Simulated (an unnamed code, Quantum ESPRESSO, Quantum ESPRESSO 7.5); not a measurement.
# Ballistic transmission: Ti chain with one bond drawn out by 2.0 Å

Wanted: the transmission near the Fermi level and the conductance of this junction: Ti chain with one bond drawn out by 2.0 Å.

Program: Quantum ESPRESSO 7.5. Level of theory: plane-wave DFT, PBE, GBRV ultrasoft pseudopotentials (cross-check by the unnamed code with PAW datasets). Results are calculated unless marked as measured.

### 1. The structure

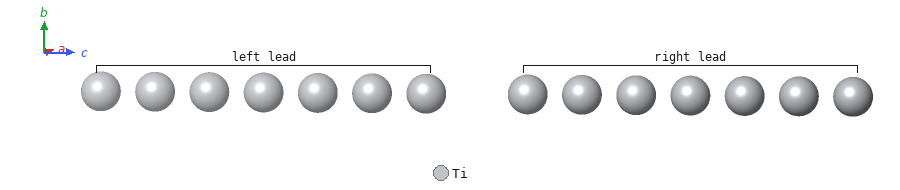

Start, viewed from the side, with the c axis across the page; titanium light grey.

The cell holds 14 atoms: 14 Ti. Its edges and angles: a = 7.500 Å, b = 7.500 Å, c = 34.200 Å, α = 90.0°, β = 90.0°, γ = 90.0°. Regions: left lead, 7 atoms (7 Ti); right lead, 7 atoms (7 Ti). Vacuum lies along a and b. The structure is stacked along c, and the current runs across the ab planes.

Coordinates:

```cif
data_structure
_symmetry_space_group_name_H-M 'P 1'
_symmetry_Int_Tables_number 1
_cell_length_a 7.5000
_cell_length_b 7.5000
_cell_length_c 34.2000
_cell_angle_alpha 90.000
_cell_angle_beta 90.000
_cell_angle_gamma 90.000
_cell_volume 1923.75
loop_
_atom_site_label
_atom_site_type_symbol
_atom_site_fract_x
_atom_site_fract_y
_atom_site_fract_z
_atom_site_occupancy
Ti1 Ti 0.50000 0.50000 0.00000 1
Ti2 Ti 0.50000 0.50000 0.06725 1
Ti3 Ti 0.50000 0.50000 0.13450 1
Ti4 Ti 0.50000 0.50000 0.20175 1
Ti5 Ti 0.50000 0.50000 0.26901 1
Ti6 Ti 0.50000 0.50000 0.33626 1
Ti7 Ti 0.50000 0.50000 0.40351 1
Ti8 Ti 0.50000 0.50000 0.52924 1
Ti9 Ti 0.50000 0.50000 0.59649 1
Ti10 Ti 0.50000 0.50000 0.66374 1
Ti11 Ti 0.50000 0.50000 0.73099 1
Ti12 Ti 0.50000 0.50000 0.79825 1
Ti13 Ti 0.50000 0.50000 0.86550 1
Ti14 Ti 0.50000 0.50000 0.93275 1
```

### 2. SCF with pw.x

One periodic cell holds a stretch of lead, the junction and more lead; the atoms stay as built.

The input, scf.in:

```
&control
  prefix = 'scf'
  outdir = './out'
  pseudo_dir = './pseudo'
  calculation = 'scf'
  tprnfor = .true.
/
&system
  ibrav = 0
  nat = 14
  ntyp = 1
  ecutwfc = 34
  ecutrho = 170
  occupations = 'smearing'
  smearing = 'mv'
  degauss = 0.01
/
&electrons
  conv_thr = 1e-07
  mixing_beta = 0.25
  electron_maxstep = 120
  mixing_mode = 'local-TF'
/
ATOMIC_SPECIES
  Ti  47.8670  ti_pbe_v1.4.uspp.F.UPF
CELL_PARAMETERS angstrom
  7.50000000000000 0.00000000000000 0.00000000000000
  0.00000000000000 7.50000000000000 0.00000000000000
  0.00000000000000 0.00000000000000 34.20000000000000
ATOMIC_POSITIONS crystal
  Ti  0.500000000000 0.500000000000 0.000000000000
  Ti  0.500000000000 0.500000000000 0.067251461988
  Ti  0.500000000000 0.500000000000 0.134502923977
  Ti  0.500000000000 0.500000000000 0.201754385965
  Ti  0.500000000000 0.500000000000 0.269005847953
  Ti  0.500000000000 0.500000000000 0.336257309942
  Ti  0.500000000000 0.500000000000 0.403508771930
  Ti  0.500000000000 0.500000000000 0.529239766082
  Ti  0.500000000000 0.500000000000 0.596491228070
  Ti  0.500000000000 0.500000000000 0.663742690058
  Ti  0.500000000000 0.500000000000 0.730994152047
  Ti  0.500000000000 0.500000000000 0.798245614035
  Ti  0.500000000000 0.500000000000 0.865497076023
  Ti  0.500000000000 0.500000000000 0.932748538012
K_POINTS automatic
  1 1 3 0 0 0
```

Started as:

```sh
$ OMP_NUM_THREADS=1 mpirun -n 4 pw.x -nk 1 -in scf.in > scf.out
```

What it wrote:

```text
Program PWSCF v.7.5 starts
[citation notice left out]

     Parallel version (MPI & OpenMP), running on       4 processor cores
     Number of MPI processes:                 4
     Threads/MPI process:                     1

     MPI processes distributed on     1 nodes
[...]
Current dimensions of program PWSCF are:
     Max number of different atomic species (ntypx) = 10
     Max number of k-points (npk) =  40000
     Max angular momentum in pseudopotentials (lmaxx) =  4
     Message from routine setup:
     using ibrav=0 with symmetry is DISCOURAGED, use correct ibrav instead

     R & G space division:  proc/nbgrp/npool/nimage =       4
     Subspace diagonalization in iterative solution of the eigenvalue problem:
     a serial algorithm will be used

     Parallelization info
     --------------------
     sticks:   dense  smooth     PW     G-vecs:    dense   smooth      PW
     Min         677     544    138               121475    86892   11068
     Max         678     545    139               121498    86907   11081
     Sum        2709    2177    553               485929   347591   44297

     Using Slab Decomposition

     bravais-lattice index     =            0
     lattice parameter (alat)  =      14.1729  a.u.
     unit-cell volume          =   12982.1085 (a.u.)^3
     number of atoms/cell      =           14
     number of atomic types    =            1
     number of electrons       =       168.00
     number of Kohn-Sham states=          101
     kinetic-energy cutoff     =      34.0000  Ry
     charge density cutoff     =     170.0000  Ry
     scf convergence threshold =      1.0E-07
     mixing beta               =       0.2500
     number of iterations used =            8  local-TF  mixing
     Exchange-correlation=  SLA  PW   PBX  PBC
                           (   1   4   3   4   0   0   0)

     celldm(1)=  14.172946  celldm(2)=   0.000000  celldm(3)=   0.000000
     celldm(4)=   0.000000  celldm(5)=   0.000000  celldm(6)=   0.000000

     crystal axes: (cart. coord. in units of alat)
               a(1) = (   1.000000   0.000000   0.000000 )
               a(2) = (   0.000000   1.000000   0.000000 )
               a(3) = (   0.000000   0.000000   4.560000 )

     reciprocal axes: (cart. coord. in units 2 pi/alat)
               b(1) = (  1.000000  0.000000  0.000000 )
               b(2) = (  0.000000  1.000000  0.000000 )
               b(3) = (  0.000000  0.000000  0.219298 )

     PseudoPot. # 1 for Ti read from file:
     ./pseudo/ti_pbe_v1.4.uspp.F.UPF
     Pseudo is Ultrasoft + core correction, Zval = 12.0
     Generated by new atomic code, or converted to UPF format
     Using radial grid of  851 points,  6 beta functions with:
                l(1) =   0
                l(2) =   0
                l(3) =   1
                l(4) =   1
                l(5) =   2
                l(6) =   2
     Q(r) pseudized with  6 coefficients,  rinner =    1.000   1.000   1.000
                                                       1.000   1.000

     atomic species   valence    mass     pseudopotential
     Ti               12.00    47.86700     Ti( 1.00)

      8 Sym. Ops. (no inversion) found

   Cartesian axes

     site n.     atom                  positions (alat units)
         1        Ti     tau(   1) = (   0.5000000   0.5000000   0.0000000  )
         2        Ti     tau(   2) = (   0.5000000   0.5000000   0.3066667  )
         3        Ti     tau(   3) = (   0.5000000   0.5000000   0.6133333  )
         4        Ti     tau(   4) = (   0.5000000   0.5000000   0.9200000  )
         5        Ti     tau(   5) = (   0.5000000   0.5000000   1.2266667  )
         6        Ti     tau(   6) = (   0.5000000   0.5000000   1.5333333  )
         7        Ti     tau(   7) = (   0.5000000   0.5000000   1.8400000  )
         8        Ti     tau(   8) = (   0.5000000   0.5000000   2.4133333  )
         9        Ti     tau(   9) = (   0.5000000   0.5000000   2.7200000  )
        10        Ti     tau(  10) = (   0.5000000   0.5000000   3.0266667  )
        11        Ti     tau(  11) = (   0.5000000   0.5000000   3.3333333  )
        12        Ti     tau(  12) = (   0.5000000   0.5000000   3.6400000  )
        13        Ti     tau(  13) = (   0.5000000   0.5000000   3.9466667  )
        14        Ti     tau(  14) = (   0.5000000   0.5000000   4.2533333  )

     number of k points=     2  Marzari-Vanderbilt smearing, width (Ry)=  0.0100
                       cart. coord. in units 2pi/alat
        k(    1) = (   0.0000000   0.0000000   0.0000000), wk =   0.6666667
        k(    2) = (   0.0000000   0.0000000   0.0730994), wk =   1.3333333

     Dense  grid:   485929 G-vectors     FFT dimensions: (  60,  60, 270)

     Smooth grid:   347591 G-vectors     FFT dimensions: (  54,  54, 240)

     Estimated max dynamical RAM per process >     580.01 MB

     Estimated total dynamical RAM >       2.27 GB

     Check: negative core charge=   -0.000006

     Initial potential from superposition of free atoms

     starting charge     153.9994, renormalised to     168.0000

     negative rho (up, down):  3.789E-02 0.000E+00
     Starting wfcs are  140 randomized atomic wfcs

     total cpu time spent up to now is        4.8 secs

     per-process dynamical memory:   142.7 Mb

     Self-consistent Calculation

     iteration #  1     ecut=    34.00 Ry     beta= 0.25
     Davidson diagonalization with overlap
     ethr =  1.00E-02,  avg # of iterations =  5.5

     negative rho (up, down):  8.431E-02 0.000E+00

     total cpu time spent up to now is       15.3 secs

     total energy              =   -1667.10411108 Ry
     estimated scf accuracy    <       8.09326528 Ry

     iteration #  2     ecut=    34.00 Ry     beta= 0.25
[...]
negative rho (up, down):  3.239E-01 0.000E+00

[...]
total energy              =   -1664.26076020 Ry
     estimated scf accuracy    <       5.39085367 Ry

     iteration #  3     ecut=    34.00 Ry     beta= 0.25
[...]
negative rho (up, down):  3.208E-01 0.000E+00

[...]
total energy              =   -1667.04700675 Ry
     estimated scf accuracy    <      71.73815783 Ry

     iteration #  4     ecut=    34.00 Ry     beta= 0.25
[...]
negative rho (up, down):  3.175E-01 0.000E+00

[...]
total energy              =   -1667.02045861 Ry
     estimated scf accuracy    <      73.87492855 Ry

     iteration #  5     ecut=    34.00 Ry     beta= 0.25
[...]
negative rho (up, down):  6.096E-01 0.000E+00

[...]
total energy              =   -1670.58608572 Ry
     estimated scf accuracy    <     101.36602087 Ry

     iteration # 10     ecut=    34.00 Ry     beta= 0.25
[...]
negative rho (up, down):  5.891E-01 0.000E+00

[...]
total energy              =   -1670.10145206 Ry
     estimated scf accuracy    <     113.97509480 Ry

     iteration # 11     ecut=    34.00 Ry     beta= 0.25
[...]
negative rho (up, down):  9.750E-01 0.000E+00

[...]
total energy              =   -1680.42139107 Ry
     estimated scf accuracy    <     112.90576738 Ry

     iteration # 12     ecut=    34.00 Ry     beta= 0.25
[...]
negative rho (up, down):  7.613E-01 0.000E+00

[...]
total energy              =   -1680.57149029 Ry
     estimated scf accuracy    <     167.95540777 Ry

[... 58 further iterations ...]
     iteration # 71     ecut=    34.00 Ry     beta= 0.25
[...]
negative rho (up, down):  1.738E-02 0.000E+00

[...]
total energy              =   -1665.72504503 Ry
     estimated scf accuracy    <       0.00000249 Ry

     iteration # 72     ecut=    34.00 Ry     beta= 0.25
[...]
negative rho (up, down):  1.738E-02 0.000E+00

[...]
total energy              =   -1665.72504520 Ry
     estimated scf accuracy    <       0.00000145 Ry

     iteration # 73     ecut=    34.00 Ry     beta= 0.25
[...]
negative rho (up, down):  1.738E-02 0.000E+00

[...]
total energy              =   -1665.72504546 Ry
     estimated scf accuracy    <       0.00000737 Ry

     iteration # 74     ecut=    34.00 Ry     beta= 0.25
[...]
negative rho (up, down):  1.738E-02 0.000E+00

[...]
total energy              =   -1665.72504514 Ry
     estimated scf accuracy    <       0.00000598 Ry

     iteration # 75     ecut=    34.00 Ry     beta= 0.25
[...]
negative rho (up, down):  1.738E-02 0.000E+00

[...]
total energy              =   -1665.72504533 Ry
     estimated scf accuracy    <       0.00000111 Ry

     iteration # 76     ecut=    34.00 Ry     beta= 0.25
[...]
negative rho (up, down):  1.738E-02 0.000E+00

[...]
total energy              =   -1665.72504526 Ry
     estimated scf accuracy    <       0.00000095 Ry

     iteration # 77     ecut=    34.00 Ry     beta= 0.25
[...]
negative rho (up, down):  1.738E-02 0.000E+00

[...]
total energy              =   -1665.72504531 Ry
     estimated scf accuracy    <       0.00000020 Ry

     iteration # 78     ecut=    34.00 Ry     beta= 0.25
[...]
c_bands:  2 eigenvalues not converged
[...]
negative rho (up, down):  1.738E-02 0.000E+00

[...]
total energy              =   -1665.72504535 Ry
     estimated scf accuracy    <       0.00000043 Ry

     iteration # 79     ecut=    34.00 Ry     beta= 0.25
[...]
c_bands:  2 eigenvalues not converged
[...]
negative rho (up, down):  1.738E-02 0.000E+00

[...]
total energy              =   -1665.72504535 Ry
     estimated scf accuracy    <       0.00000022 Ry

     iteration # 80     ecut=    34.00 Ry     beta= 0.25
[...]
negative rho (up, down):  1.738E-02 0.000E+00

[...]
End of self-consistent calculation

          k = 0.0000 0.0000 0.0000 ( 43415 PWs)   bands (ev):

   -58.6177 -58.6176 -58.2580 -58.2405 -58.2113 -58.1651 -58.1160 -58.0395
   -57.9616 -57.9092 -57.8580 -57.8234 -57.7923 -57.7907 -35.1211 -35.1209
   -35.1209 -35.1207 -35.1207 -35.0619 -34.9658 -34.8358 -34.7279 -34.7279
   -34.7153 -34.7153 -34.6940 -34.6940 -34.6883 -34.6622 -34.6622 -34.6281
   -34.6281 -34.5720 -34.5720 -34.5145 -34.5145 -34.4945 -34.4780 -34.4780
   -34.4432 -34.4432 -34.4196 -34.4196 -34.3888 -34.3888 -34.3884 -34.3884
   -34.2684 -33.9818 -33.6787 -33.4169 -33.1826 -33.0061 -32.8758 -32.7972
    -3.7592  -3.5772  -3.3603  -2.9424  -2.7133  -2.5428  -2.5428  -2.4455
    -2.4455  -2.2930  -2.2930  -2.2432  -2.1204  -2.0937  -2.0752  -2.0752
    -1.9528  -1.9173  -1.8419  -1.8419  -1.6207  -1.5443  -1.5443  -1.3336
    -1.3085  -1.2932  -1.2738  -1.2738  -1.2429  -1.2387  -1.2015  -1.1967
    -1.1539  -1.1481  -1.0668  -1.0526  -1.0060  -0.9723  -0.9383  -0.9383
    -0.9043  -0.8311  -0.7643  -0.7532  -0.6832

          k = 0.0000 0.0000 0.0731 ( 43504 PWs)   bands (ev):

   -58.6177 -58.6177 -58.2580 -58.2405 -58.2113 -58.1651 -58.1160 -58.0395
   -57.9616 -57.9092 -57.8580 -57.8234 -57.7923 -57.7907 -35.1210 -35.1209
   -35.1209 -35.1207 -35.1207 -35.0620 -34.9654 -34.8363 -34.7279 -34.7279
   -34.7153 -34.7153 -34.6940 -34.6940 -34.6878 -34.6622 -34.6622 -34.6281
   -34.6281 -34.5720 -34.5720 -34.5145 -34.5145 -34.4949 -34.4780 -34.4780
   -34.4432 -34.4432 -34.4196 -34.4196 -34.3888 -34.3888 -34.3884 -34.3884
   -34.2681 -33.9820 -33.6785 -33.4170 -33.1824 -33.0062 -32.8758 -32.7972
    -3.7548  -3.5966  -3.3165  -3.0298  -2.5881  -2.5424  -2.5424  -2.4470
    -2.4470  -2.2895  -2.2895  -2.2788  -2.2424  -2.1232  -2.0820  -2.0820
    -1.9179  -1.8310  -1.8310  -1.7414  -1.6382  -1.5597  -1.5597  -1.4173
    -1.3323  -1.2980  -1.2558  -1.2558  -1.2508  -1.2376  -1.2348  -1.2054
    -1.1579  -1.1474  -1.0743  -1.0434  -0.9654  -0.9558  -0.9558  -0.9116
    -0.9014  -0.8365  -0.7494  -0.7341  -0.6290

     the Fermi energy is    -1.2453 ev

!    total energy              =   -1665.72504529 Ry
     estimated scf accuracy    <       0.00000010 Ry
     smearing contrib. (-TS)   =      -0.02214201 Ry
     internal energy E=F+TS    =   -1665.70290329 Ry

     The total energy is F=E-TS. E is the sum of the following terms:
     one-electron contribution =   -2337.81345231 Ry
     hartree contribution      =    1134.47344137 Ry
     xc contribution           =    -251.42042157 Ry
     ewald contribution        =    -210.94247077 Ry

     convergence has been achieved in  80 iterations

     negative rho (up, down):  1.738E-02 0.000E+00

     Forces acting on atoms (cartesian axes, Ry/au):

     atom    1 type  1   force =     0.00000000    0.00000000    0.00382279
     atom    2 type  1   force =     0.00000000    0.00000000    0.00115436
     atom    3 type  1   force =     0.00000000    0.00000000   -0.00704925
     atom    4 type  1   force =     0.00000000    0.00000000    0.01300934
     atom    5 type  1   force =     0.00000000    0.00000000   -0.02639077
     atom    6 type  1   force =     0.00000000    0.00000000    0.07556104
     atom    7 type  1   force =     0.00000000    0.00000000   -0.05425837
     atom    8 type  1   force =     0.00000000    0.00000000    0.05425067
     atom    9 type  1   force =     0.00000000    0.00000000   -0.07556052
     atom   10 type  1   force =     0.00000000    0.00000000    0.02639945
     atom   11 type  1   force =     0.00000000    0.00000000   -0.01301868
     atom   12 type  1   force =     0.00000000    0.00000000    0.00703804
     atom   13 type  1   force =     0.00000000    0.00000000   -0.00114057
     atom   14 type  1   force =     0.00000000    0.00000000   -0.00381753

     Total force =     0.138453     Total SCF correction =     0.000722

[...]
=------------------------------------------------------------------------------=
   JOB DONE.
=------------------------------------------------------------------------------=
```

Wall time 8.5 min (4 MPI ranks of Intel Xeon Platinum 8559C (Emerald Rapids), shared host); peak memory 2.3 GiB.

Read from the output:

| Quantity | Value |
| --- | --- |
| free energy | -22663.3438 eV |
| Fermi energy | -1.245 eV |

The program's own clock; routines nest. Time by routine:

```tsv
routine	wall time (s)	calls
PWSCF	509.6	1
electrons	502.9	1
c_bands	309.4	80
cegterg	295	160
h_psi	178.4	702
fftw	136.6	89446
vloc_psi	125.1	702
sum_band	87	80
mix_rho	57.11	80
calbec	41.25	870
newd	40.94	81
h_psi:calbec	28.74	702
ffts	25.27	9878
s_psi	22.07	702
```

The run needed 80 iterations to bring the estimated error under 1e-07 Ry; the largest force on any atom, held or free, is 1.94 eV/Å.

(Part 1 of 4 ends here.)

[Logs are printed without paths, hosts, clocks, repeated set-up lines and the standing remarks that a program may print on its own settings, such as how far it seeks lower states.]

[Hosts, paths, dates, database ids (printed as entryN), source tags and the programs' standing remarks are cut or masked in the printed files.]

[Maps of the electrostatic potential energy from the unnamed code leave out the sawtooth potential of an applied field or a dipole correction, so their vacuum need not be flat; planar profiles and work functions include it.]
